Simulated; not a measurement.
**Molecular dynamics of C2H2 (part 1 of 4)**

The run: molecular dynamics of C2H2. Method and program: UKS PBE0-D4/6-31G*.

It belongs to a series of runs on one base structure; here: dynamics from the last frame of an earlier run. Figures and captions count atoms from 1; the log counts them from 0 in places.

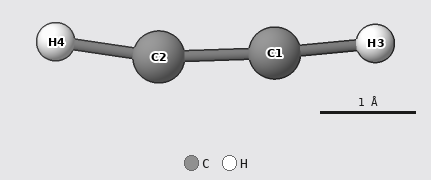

The structure as given in the input (ball-and-stick view, seen on its broad side; atoms are numbered from 1 in the order of the input). Bond lengths as drawn: C–C 1.22 Å and C–H 1.06 to 1.10 Å.

Input file
```yaml
crystal:
  periodic: [false, false, false]
  atoms:
    - { symbol: C, position_ang: [0.158018, -0.554231, 0.204333] }
    - { symbol: C, position_ang: [-0.174164, 0.552442, -0.191667] }
    - { symbol: H, position_ang: [0.502546, -1.513177, 0.513925] }
    - { symbol: H, position_ang: [-0.314325, 1.533301, -0.664728] }
magnetization:
  spin_polarized: true
basis:
  gaussian: { orbitals: "6-31G*" }
hamiltonian:
  xc: pbe0
  dispersion: d4
md:
  timestep: 0.5
  n_steps: 400
  ensemble: nvt_langevin
  temperature: 2000.0
  initial_velocities: maxwell_boltzmann
  seed: 102249
  friction: 0.01
```

Hardware: 1 thread of Intel Xeon (Granite Rapids), 12 GiB of memory available, shared host.

Launch command:
```bash
dft run input.yaml --threads 1 --pin off --max-ram 2048MiB --backend cpu --events-out ev --progress --plain --runs-dir out
```

The program's output
```
Engine: dft, x86_64-unknown-linux-gnu
Functional definition: PBE0
  parameter a = 0.25
  parameter kappa = 0.804
  parameter beta = 0.06672455060314922
  exchange = (1 - a)*pbe_x(kappa = kappa, mu = beta*pi^2/3) + a*exact_x
  correlation = pbe_c(beta = beta)
390 factors; integrals over basis functions are off by at most 2.5e-4 eV
mean field evaluation 1: about -2098.8779 eV, gradient 2.1e1 eV
mean field evaluation 2: about -2099.6600 eV, gradient 1.8e1 eV
mean field evaluation 4: about -2101.2178 eV, gradient 1.6e0 eV
mean field evaluation 8: about -2101.2283 eV, gradient 7.2e-4 eV
mean field -2101.22833810 eV, -77.2187171613 hartree, gradient 3.2e-5 eV, S^2 0.000000; 0 other end points of the search recorded, 0 dependent functions left out
the calculation of the forces begins
reference -2101.22835075 eV, -77.2187176265 hartree; 7, 7 occupied and 27, 27 virtual orbitals, 390 factors
md step     0: t =     0.00 fs  T =  1500.0 K  F+E_penalty+E_count = -2101.25241812 eV  E_kin = 0.775560 eV  (22 SCF iters)
these checks for a lower state are left out or cut short: starts, cluster_reference, orbital_swaps, neighbouring_geometries, increment
390 factors; integrals over basis functions are off by at most 2.6e-4 eV
mean field -2101.23651790 eV, -77.2190177635 hartree, gradient 1.7e-5 eV, S^2 0.000000; 0 other end points of the search recorded, 0 dependent functions left out
the calculation of the forces begins
reference -2101.23653054 eV, -77.2190182282 hartree; 7, 7 occupied and 27, 27 virtual orbitals, 390 factors
md step     1: t =     0.50 fs  T =  1396.2 K  F+E_penalty+E_count = -2101.26058942 eV  E_kin = 0.721880 eV  (24 SCF iters, 3 dispersion substeps)
[... from here on the SCF iterations and repeated set-up lines of each step are left out, up to the last step ...]
md step     2: t =     1.00 fs  T =  1243.9 K  F+E_penalty+E_count = -2101.19622640 eV  E_kin = 0.643160 eV  (24 SCF iters, 3 dispersion substeps)
md step     3: t =     1.50 fs  T =   996.9 K  F+E_penalty+E_count = -2101.09940570 eV  E_kin = 0.515419 eV  (24 SCF iters, 3 dispersion substeps)
md step     4: t =     2.00 fs  T =   978.6 K  F+E_penalty+E_count = -2101.02372842 eV  E_kin = 0.505999 eV  (25 SCF iters, 3 dispersion substeps)
md step     5: t =     2.50 fs  T =   996.3 K  F+E_penalty+E_count = -2101.01148694 eV  E_kin = 0.515112 eV  (26 SCF iters, 3 dispersion substeps)
md step     6: t =     3.00 fs  T =  1064.0 K  F+E_penalty+E_count = -2101.06670614 eV  E_kin = 0.550154 eV  (24 SCF iters, 3 dispersion substeps)
md step     7: t =     3.50 fs  T =  1469.7 K  F+E_penalty+E_count = -2101.15275999 eV  E_kin = 0.759918 eV  (24 SCF iters, 3 dispersion substeps)
md step     8: t =     4.00 fs  T =  1570.0 K  F+E_penalty+E_count = -2101.21273381 eV  E_kin = 0.811739 eV  (24 SCF iters, 3 dispersion substeps)
md step     9: t =     4.50 fs  T =  1658.3 K  F+E_penalty+E_count = -2101.21017913 eV  E_kin = 0.857388 eV  (25 SCF iters, 3 dispersion substeps)
md step    10: t =     5.00 fs  T =  1564.3 K  F+E_penalty+E_count = -2101.14100923 eV  E_kin = 0.808796 eV  (26 SCF iters, 3 dispersion substeps)
md step    11: t =     5.50 fs  T =  1298.4 K  F+E_penalty+E_count = -2101.02263047 eV  E_kin = 0.671348 eV  (26 SCF iters, 3 dispersion substeps)
md step    12: t =     6.00 fs  T =  1017.8 K  F+E_penalty+E_count = -2100.88705595 eV  E_kin = 0.526222 eV  (26 SCF iters, 3 dispersion substeps)
md step    13: t =     6.50 fs  T =   799.2 K  F+E_penalty+E_count = -2100.76565729 eV  E_kin = 0.413219 eV  (25 SCF iters, 3 dispersion substeps)
md step    14: t =     7.00 fs  T =   684.1 K  F+E_penalty+E_count = -2100.67998399 eV  E_kin = 0.353727 eV  (26 SCF iters, 3 dispersion substeps)
md step    15: t =     7.50 fs  T =   696.2 K  F+E_penalty+E_count = -2100.64225714 eV  E_kin = 0.359941 eV  (26 SCF iters, 3 dispersion substeps)
md step    16: t =     8.00 fs  T =   784.5 K  F+E_penalty+E_count = -2100.65173928 eV  E_kin = 0.405593 eV  (26 SCF iters, 3 dispersion substeps)
md step    17: t =     8.50 fs  T =   867.7 K  F+E_penalty+E_count = -2100.70269659 eV  E_kin = 0.448658 eV  (23 SCF iters, 3 dispersion substeps)
md step    18: t =     9.00 fs  T =   934.4 K  F+E_penalty+E_count = -2100.78342757 eV  E_kin = 0.483119 eV  (25 SCF iters, 3 dispersion substeps)
md step    19: t =     9.50 fs  T =   964.2 K  F+E_penalty+E_count = -2100.85371088 eV  E_kin = 0.498536 eV  (26 SCF iters, 3 dispersion substeps)
md step    20: t =    10.00 fs  T =  1055.0 K  F+E_penalty+E_count = -2100.87905186 eV  E_kin = 0.545480 eV  (26 SCF iters, 3 dispersion substeps)
md step    21: t =    10.50 fs  T =  1002.9 K  F+E_penalty+E_count = -2100.84087908 eV  E_kin = 0.518552 eV  (26 SCF iters, 3 dispersion substeps)
md step    22: t =    11.00 fs  T =   764.5 K  F+E_penalty+E_count = -2100.74617891 eV  E_kin = 0.395272 eV  (26 SCF iters, 3 dispersion substeps)
md step    23: t =    11.50 fs  T =   508.6 K  F+E_penalty+E_count = -2100.63608446 eV  E_kin = 0.262942 eV  (26 SCF iters, 3 dispersion substeps)
md step    24: t =    12.00 fs  T =   465.5 K  F+E_penalty+E_count = -2100.57242917 eV  E_kin = 0.240707 eV  (26 SCF iters, 3 dispersion substeps)
md step    25: t =    12.50 fs  T =   561.4 K  F+E_penalty+E_count = -2100.58463551 eV  E_kin = 0.290279 eV  (26 SCF iters, 3 dispersion substeps)
md step    26: t =    13.00 fs  T =   741.2 K  F+E_penalty+E_count = -2100.64540627 eV  E_kin = 0.383219 eV  (26 SCF iters, 3 dispersion substeps)
md step    27: t =    13.50 fs  T =   858.3 K  F+E_penalty+E_count = -2100.70665389 eV  E_kin = 0.443790 eV  (26 SCF iters, 3 dispersion substeps)
md step    28: t =    14.00 fs  T =   942.7 K  F+E_penalty+E_count = -2100.73839141 eV  E_kin = 0.487415 eV  (26 SCF iters, 3 dispersion substeps)
md step    29: t =    14.50 fs  T =   814.6 K  F+E_penalty+E_count = -2100.73226305 eV  E_kin = 0.421198 eV  (26 SCF iters, 3 dispersion substeps)
md step    30: t =    15.00 fs  T =   680.1 K  F+E_penalty+E_count = -2100.70089494 eV  E_kin = 0.351662 eV  (27 SCF iters, 3 dispersion substeps)
md step    31: t =    15.50 fs  T =   631.3 K  F+E_penalty+E_count = -2100.65780600 eV  E_kin = 0.326421 eV  (27 SCF iters, 3 dispersion substeps)
md step    32: t =    16.00 fs  T =   614.5 K  F+E_penalty+E_count = -2100.61175095 eV  E_kin = 0.317703 eV  (27 SCF iters, 3 dispersion substeps)
md step    33: t =    16.50 fs  T =   762.1 K  F+E_penalty+E_count = -2100.57295513 eV  E_kin = 0.394046 eV  (27 SCF iters, 3 dispersion substeps)
md step    34: t =    17.00 fs  T =   746.8 K  F+E_penalty+E_count = -2100.55985292 eV  E_kin = 0.386103 eV  (27 SCF iters, 3 dispersion substeps)
md step    35: t =    17.50 fs  T =   729.5 K  F+E_penalty+E_count = -2100.58563517 eV  E_kin = 0.377203 eV  (26 SCF iters, 3 dispersion substeps)
md step    36: t =    18.00 fs  T =   858.2 K  F+E_penalty+E_count = -2100.65135174 eV  E_kin = 0.443700 eV  (26 SCF iters, 3 dispersion substeps)
md step    37: t =    18.50 fs  T =  1058.7 K  F+E_penalty+E_count = -2100.74053503 eV  E_kin = 0.547406 eV  (26 SCF iters, 3 dispersion substeps)
md step    38: t =    19.00 fs  T =  1254.6 K  F+E_penalty+E_count = -2100.83219947 eV  E_kin = 0.648695 eV  (26 SCF iters, 3 dispersion substeps)
md step    39: t =    19.50 fs  T =  1524.7 K  F+E_penalty+E_count = -2100.90830843 eV  E_kin = 0.788322 eV  (26 SCF iters, 3 dispersion substeps)
md step    40: t =    20.00 fs  T =  1644.4 K  F+E_penalty+E_count = -2100.94879875 eV  E_kin = 0.850241 eV  (26 SCF iters, 3 dispersion substeps)
md step    41: t =    20.50 fs  T =  1685.0 K  F+E_penalty+E_count = -2100.94376217 eV  E_kin = 0.871221 eV  (26 SCF iters, 3 dispersion substeps)
md step    42: t =    21.00 fs  T =  1631.7 K  F+E_penalty+E_count = -2100.90262999 eV  E_kin = 0.843672 eV  (26 SCF iters, 3 dispersion substeps)
md step    43: t =    21.50 fs  T =  1490.3 K  F+E_penalty+E_count = -2100.83850583 eV  E_kin = 0.770548 eV  (26 SCF iters, 3 dispersion substeps)
md step    44: t =    22.00 fs  T =  1347.7 K  F+E_penalty+E_count = -2100.76789345 eV  E_kin = 0.696804 eV  (26 SCF iters, 3 dispersion substeps)
md step    45: t =    22.50 fs  T =  1531.8 K  F+E_penalty+E_count = -2100.73029505 eV  E_kin = 0.791993 eV  (26 SCF iters, 3 dispersion substeps)
md step    46: t =    23.00 fs  T =  1496.6 K  F+E_penalty+E_count = -2100.75001562 eV  E_kin = 0.773821 eV  (26 SCF iters, 3 dispersion substeps)
md step    47: t =    23.50 fs  T =  1723.8 K  F+E_penalty+E_count = -2100.83236920 eV  E_kin = 0.891298 eV  (24 SCF iters, 3 dispersion substeps)
md step    48: t =    24.00 fs  T =  1981.5 K  F+E_penalty+E_count = -2100.94785143 eV  E_kin = 1.024496 eV  (25 SCF iters, 3 dispersion substeps)
md step    49: t =    24.50 fs  T =  2094.8 K  F+E_penalty+E_count = -2101.04113665 eV  E_kin = 1.083120 eV  (25 SCF iters, 3 dispersion substeps)
md step    50: t =    25.00 fs  T =  2191.6 K  F+E_penalty+E_count = -2101.07349472 eV  E_kin = 1.133152 eV  (24 SCF iters, 3 dispersion substeps)
md step    51: t =    25.50 fs  T =  2089.8 K  F+E_penalty+E_count = -2101.03172482 eV  E_kin = 1.080534 eV  (24 SCF iters, 3 dispersion substeps)
md step    52: t =    26.00 fs  T =  1851.9 K  F+E_penalty+E_count = -2100.92608236 eV  E_kin = 0.957530 eV  (26 SCF iters, 3 dispersion substeps)
md step    53: t =    26.50 fs  T =  1744.4 K  F+E_penalty+E_count = -2100.78709606 eV  E_kin = 0.901928 eV  (26 SCF iters, 3 dispersion substeps)
md step    54: t =    27.00 fs  T =  1504.1 K  F+E_penalty+E_count = -2100.65068194 eV  E_kin = 0.777702 eV  (26 SCF iters, 3 dispersion substeps)
md step    55: t =    27.50 fs  T =  1298.0 K  F+E_penalty+E_count = -2100.55545870 eV  E_kin = 0.671143 eV  (26 SCF iters, 3 dispersion substeps)
md step    56: t =    28.00 fs  T =  1253.9 K  F+E_penalty+E_count = -2100.52097189 eV  E_kin = 0.648315 eV  (25 SCF iters, 3 dispersion substeps)
md step    57: t =    28.50 fs  T =  1334.5 K  F+E_penalty+E_count = -2100.54079004 eV  E_kin = 0.690005 eV  (26 SCF iters, 3 dispersion substeps)
md step    58: t =    29.00 fs  T =  1427.6 K  F+E_penalty+E_count = -2100.58019492 eV  E_kin = 0.738117 eV  (26 SCF iters, 3 dispersion substeps)
md step    59: t =    29.50 fs  T =  1415.8 K  F+E_penalty+E_count = -2100.61486827 eV  E_kin = 0.732018 eV  (27 SCF iters, 3 dispersion substeps)
md step    60: t =    30.00 fs  T =  1336.7 K  F+E_penalty+E_count = -2100.63470038 eV  E_kin = 0.691130 eV  (26 SCF iters, 3 dispersion substeps)
md step    61: t =    30.50 fs  T =  1259.4 K  F+E_penalty+E_count = -2100.63551502 eV  E_kin = 0.651137 eV  (27 SCF iters, 3 dispersion substeps)
md step    62: t =    31.00 fs  T =  1245.8 K  F+E_penalty+E_count = -2100.61947857 eV  E_kin = 0.644141 eV  (27 SCF iters, 3 dispersion substeps)
md step    63: t =    31.50 fs  T =  1219.7 K  F+E_penalty+E_count = -2100.59543898 eV  E_kin = 0.630644 eV  (27 SCF iters, 3 dispersion substeps)
md step    64: t =    32.00 fs  T =  1210.6 K  F+E_penalty+E_count = -2100.58069915 eV  E_kin = 0.625954 eV  (27 SCF iters, 3 dispersion substeps)
md step    65: t =    32.50 fs  T =   994.7 K  F+E_penalty+E_count = -2100.57959574 eV  E_kin = 0.514309 eV  (26 SCF iters, 3 dispersion substeps)
md step    66: t =    33.00 fs  T =  1112.7 K  F+E_penalty+E_count = -2100.61288046 eV  E_kin = 0.575293 eV  (26 SCF iters, 3 dispersion substeps)
md step    67: t =    33.50 fs  T =  1274.9 K  F+E_penalty+E_count = -2100.68971457 eV  E_kin = 0.659200 eV  (26 SCF iters, 3 dispersion substeps)
md step    68: t =    34.00 fs  T =  1526.6 K  F+E_penalty+E_count = -2100.79764370 eV  E_kin = 0.789334 eV  (26 SCF iters, 3 dispersion substeps)
md step    69: t =    34.50 fs  T =  1752.0 K  F+E_penalty+E_count = -2100.90777154 eV  E_kin = 0.905855 eV  (26 SCF iters, 3 dispersion substeps)
md step    70: t =    35.00 fs  T =  2038.3 K  F+E_penalty+E_count = -2100.98061933 eV  E_kin = 1.053864 eV  (26 SCF iters, 3 dispersion substeps)
md step    71: t =    35.50 fs  T =  1912.3 K  F+E_penalty+E_count = -2100.99303485 eV  E_kin = 0.988714 eV  (25 SCF iters, 3 dispersion substeps)
md step    72: t =    36.00 fs  T =  1800.5 K  F+E_penalty+E_count = -2100.93880143 eV  E_kin = 0.930919 eV  (25 SCF iters, 3 dispersion substeps)
md step    73: t =    36.50 fs  T =  1532.8 K  F+E_penalty+E_count = -2100.84276981 eV  E_kin = 0.792525 eV  (24 SCF iters, 3 dispersion substeps)
md step    74: t =    37.00 fs  T =  1380.2 K  F+E_penalty+E_count = -2100.76890723 eV  E_kin = 0.713620 eV  (25 SCF iters, 3 dispersion substeps)
md step    75: t =    37.50 fs  T =  1365.7 K  F+E_penalty+E_count = -2100.75518109 eV  E_kin = 0.706144 eV  (26 SCF iters, 3 dispersion substeps)
md step    76: t =    38.00 fs  T =  1591.9 K  F+E_penalty+E_count = -2100.77916942 eV  E_kin = 0.823057 eV  (23 SCF iters, 3 dispersion substeps)
md step    77: t =    38.50 fs  T =  1663.3 K  F+E_penalty+E_count = -2100.81186794 eV  E_kin = 0.859978 eV  (24 SCF iters, 3 dispersion substeps)
md step    78: t =    39.00 fs  T =  1766.3 K  F+E_penalty+E_count = -2100.84220184 eV  E_kin = 0.913273 eV  (24 SCF iters, 3 dispersion substeps)
md step    79: t =    39.50 fs  T =  1632.7 K  F+E_penalty+E_count = -2100.86250559 eV  E_kin = 0.844165 eV  (25 SCF iters, 3 dispersion substeps)
md step    80: t =    40.00 fs  T =  1698.5 K  F+E_penalty+E_count = -2100.88077588 eV  E_kin = 0.878175 eV  (25 SCF iters, 3 dispersion substeps)
md step    81: t =    40.50 fs  T =  1734.2 K  F+E_penalty+E_count = -2100.89651240 eV  E_kin = 0.896656 eV  (26 SCF iters, 3 dispersion substeps)
md step    82: t =    41.00 fs  T =  1702.8 K  F+E_penalty+E_count = -2100.91098300 eV  E_kin = 0.880419 eV  (26 SCF iters, 3 dispersion substeps)
md step    83: t =    41.50 fs  T =  1612.6 K  F+E_penalty+E_count = -2100.92453996 eV  E_kin = 0.833788 eV  (26 SCF iters, 3 dispersion substeps)
md step    84: t =    42.00 fs  T =  1759.5 K  F+E_penalty+E_count = -2100.92670867 eV  E_kin = 0.909729 eV  (26 SCF iters, 3 dispersion substeps)
md step    85: t =    42.50 fs  T =  1697.1 K  F+E_penalty+E_count = -2100.91263943 eV  E_kin = 0.877487 eV  (26 SCF iters, 3 dispersion substeps)
md step    86: t =    43.00 fs  T =  1645.1 K  F+E_penalty+E_count = -2100.87623568 eV  E_kin = 0.850584 eV  (26 SCF iters, 3 dispersion substeps)
md step    87: t =    43.50 fs  T =  1455.4 K  F+E_penalty+E_count = -2100.82187953 eV  E_kin = 0.752508 eV  (26 SCF iters, 3 dispersion substeps)
md step    88: t =    44.00 fs  T =  1494.8 K  F+E_penalty+E_count = -2100.77235039 eV  E_kin = 0.772894 eV  (26 SCF iters, 3 dispersion substeps)
md step    89: t =    44.50 fs  T =  1493.1 K  F+E_penalty+E_count = -2100.73977989 eV  E_kin = 0.771984 eV  (26 SCF iters, 3 dispersion substeps)
md step    90: t =    45.00 fs  T =  1448.3 K  F+E_penalty+E_count = -2100.71384285 eV  E_kin = 0.748854 eV  (26 SCF iters, 3 dispersion substeps)
md step    91: t =    45.50 fs  T =  1383.7 K  F+E_penalty+E_count = -2100.67820503 eV  E_kin = 0.715416 eV  (26 SCF iters, 3 dispersion substeps)
md step    92: t =    46.00 fs  T =  1245.5 K  F+E_penalty+E_count = -2100.62891325 eV  E_kin = 0.643953 eV  (27 SCF iters, 3 dispersion substeps)
md step    93: t =    46.50 fs  T =  1152.6 K  F+E_penalty+E_count = -2100.57320733 eV  E_kin = 0.595948 eV  (27 SCF iters, 3 dispersion substeps)
md step    94: t =    47.00 fs  T =  1082.0 K  F+E_penalty+E_count = -2100.53074189 eV  E_kin = 0.559456 eV  (34 SCF iters, 3 dispersion substeps)
md step    95: t =    47.50 fs  T =  1131.2 K  F+E_penalty+E_count = -2100.50580344 eV  E_kin = 0.584886 eV  (27 SCF iters, 3 dispersion substeps)
md step    96: t =    48.00 fs  T =  1172.2 K  F+E_penalty+E_count = -2100.49665343 eV  E_kin = 0.606057 eV  (27 SCF iters, 3 dispersion substeps)
md step    97: t =    48.50 fs  T =  1084.3 K  F+E_penalty+E_count = -2100.49677393 eV  E_kin = 0.560605 eV  (27 SCF iters, 3 dispersion substeps)
md step    98: t =    49.00 fs  T =  1085.0 K  F+E_penalty+E_count = -2100.50664289 eV  E_kin = 0.560981 eV  (27 SCF iters, 3 dispersion substeps)
md step    99: t =    49.50 fs  T =  1145.3 K  F+E_penalty+E_count = -2100.52930006 eV  E_kin = 0.592158 eV  (27 SCF iters, 3 dispersion substeps)
md step   100: t =    50.00 fs  T =  1220.7 K  F+E_penalty+E_count = -2100.55462147 eV  E_kin = 0.631148 eV  (27 SCF iters, 3 dispersion substeps)
md step   101: t =    50.50 fs  T =  1083.1 K  F+E_penalty+E_count = -2100.57263412 eV  E_kin = 0.560027 eV  (26 SCF iters, 3 dispersion substeps)
md step   102: t =    51.00 fs  T =  1113.8 K  F+E_penalty+E_count = -2100.58000099 eV  E_kin = 0.575891 eV  (26 SCF iters, 3 dispersion substeps)
md step   103: t =    51.50 fs  T =  1138.0 K  F+E_penalty+E_count = -2100.57131695 eV  E_kin = 0.588399 eV  (26 SCF iters, 3 dispersion substeps)
md step   104: t =    52.00 fs  T =  1029.3 K  F+E_penalty+E_count = -2100.53825439 eV  E_kin = 0.532202 eV  (26 SCF iters, 3 dispersion substeps)
md step   105: t =    52.50 fs  T =  1010.5 K  F+E_penalty+E_count = -2100.49153546 eV  E_kin = 0.522477 eV  (26 SCF iters, 3 dispersion substeps)
md step   106: t =    53.00 fs  T =   895.4 K  F+E_penalty+E_count = -2100.44063674 eV  E_kin = 0.462946 eV  (26 SCF iters, 3 dispersion substeps)
md step   107: t =    53.50 fs  T =   817.3 K  F+E_penalty+E_count = -2100.40332696 eV  E_kin = 0.422602 eV  (26 SCF iters, 3 dispersion substeps)
md step   108: t =    54.00 fs  T =   767.8 K  F+E_penalty+E_count = -2100.40101591 eV  E_kin = 0.396993 eV  (26 SCF iters, 3 dispersion substeps)
md step   109: t =    54.50 fs  T =   909.8 K  F+E_penalty+E_count = -2100.42843935 eV  E_kin = 0.470391 eV  (26 SCF iters, 3 dispersion substeps)
md step   110: t =    55.00 fs  T =   963.2 K  F+E_penalty+E_count = -2100.46564271 eV  E_kin = 0.498020 eV  (25 SCF iters, 3 dispersion substeps)
md step   111: t =    55.50 fs  T =  1007.5 K  F+E_penalty+E_count = -2100.49397551 eV  E_kin = 0.520906 eV  (26 SCF iters, 3 dispersion substeps)
md step   112: t =    56.00 fs  T =  1025.2 K  F+E_penalty+E_count = -2100.49595866 eV  E_kin = 0.530050 eV  (25 SCF iters, 3 dispersion substeps)
md step   113: t =    56.50 fs  T =  1088.9 K  F+E_penalty+E_count = -2100.47892451 eV  E_kin = 0.563005 eV  (26 SCF iters, 3 dispersion substeps)
md step   114: t =    57.00 fs  T =  1109.9 K  F+E_penalty+E_count = -2100.46413243 eV  E_kin = 0.573855 eV  (26 SCF iters, 3 dispersion substeps)
md step   115: t =    57.50 fs  T =  1150.1 K  F+E_penalty+E_count = -2100.47928617 eV  E_kin = 0.594642 eV  (26 SCF iters, 3 dispersion substeps)
md step   116: t =    58.00 fs  T =  1099.7 K  F+E_penalty+E_count = -2100.52213319 eV  E_kin = 0.568579 eV  (26 SCF iters, 3 dispersion substeps)
md step   117: t =    58.50 fs  T =  1231.8 K  F+E_penalty+E_count = -2100.57620094 eV  E_kin = 0.636880 eV  (26 SCF iters, 3 dispersion substeps)
md step   118: t =    59.00 fs  T =  1381.2 K  F+E_penalty+E_count = -2100.62680128 eV  E_kin = 0.714151 eV  (26 SCF iters, 3 dispersion substeps)
md step   119: t =    59.50 fs  T =  1486.2 K  F+E_penalty+E_count = -2100.67924752 eV  E_kin = 0.768427 eV  (26 SCF iters, 3 dispersion substeps)
md step   120: t =    60.00 fs  T =  1620.6 K  F+E_penalty+E_count = -2100.73198141 eV  E_kin = 0.837928 eV  (25 SCF iters, 3 dispersion substeps)
md step   121: t =    60.50 fs  T =  1863.6 K  F+E_penalty+E_count = -2100.77746825 eV  E_kin = 0.963536 eV  (26 SCF iters, 3 dispersion substeps)
md step   122: t =    61.00 fs  T =  1690.2 K  F+E_penalty+E_count = -2100.81146571 eV  E_kin = 0.873923 eV  (26 SCF iters, 3 dispersion substeps)
md step   123: t =    61.50 fs  T =  1770.2 K  F+E_penalty+E_count = -2100.83664796 eV  E_kin = 0.915283 eV  (26 SCF iters, 3 dispersion substeps)
md step   124: t =    62.00 fs  T =  1782.0 K  F+E_penalty+E_count = -2100.85274874 eV  E_kin = 0.921342 eV  (26 SCF iters, 3 dispersion substeps)
md step   125: t =    62.50 fs  T =  1972.7 K  F+E_penalty+E_count = -2100.86318760 eV  E_kin = 1.019939 eV  (26 SCF iters, 3 dispersion substeps)
md step   126: t =    63.00 fs  T =  2000.3 K  F+E_penalty+E_count = -2100.88316759 eV  E_kin = 1.034260 eV  (26 SCF iters, 3 dispersion substeps)
md step   127: t =    63.50 fs  T =  2175.8 K  F+E_penalty+E_count = -2100.91984099 eV  E_kin = 1.124965 eV  (25 SCF iters, 3 dispersion substeps)
md step   128: t =    64.00 fs  T =  2218.8 K  F+E_penalty+E_count = -2100.96253689 eV  E_kin = 1.147215 eV  (26 SCF iters, 3 dispersion substeps)
md step   129: t =    64.50 fs  T =  2395.3 K  F+E_penalty+E_count = -2101.00389334 eV  E_kin = 1.238448 eV  (26 SCF iters, 3 dispersion substeps)
md step   130: t =    65.00 fs  T =  2388.1 K  F+E_penalty+E_count = -2101.03787611 eV  E_kin = 1.234736 eV  (26 SCF iters, 3 dispersion substeps)
md step   131: t =    65.50 fs  T =  2554.4 K  F+E_penalty+E_count = -2101.05365072 eV  E_kin = 1.320734 eV  (26 SCF iters, 3 dispersion substeps)
```

Time and hardware: the PBE0-D4/6-31G* dynamics run behind this (4 atoms in its input) took 2.9 min of wall time on one thread of Intel Xeon 6975P-C (Granite Rapids). The machine was shared with other jobs. The program was a development build.
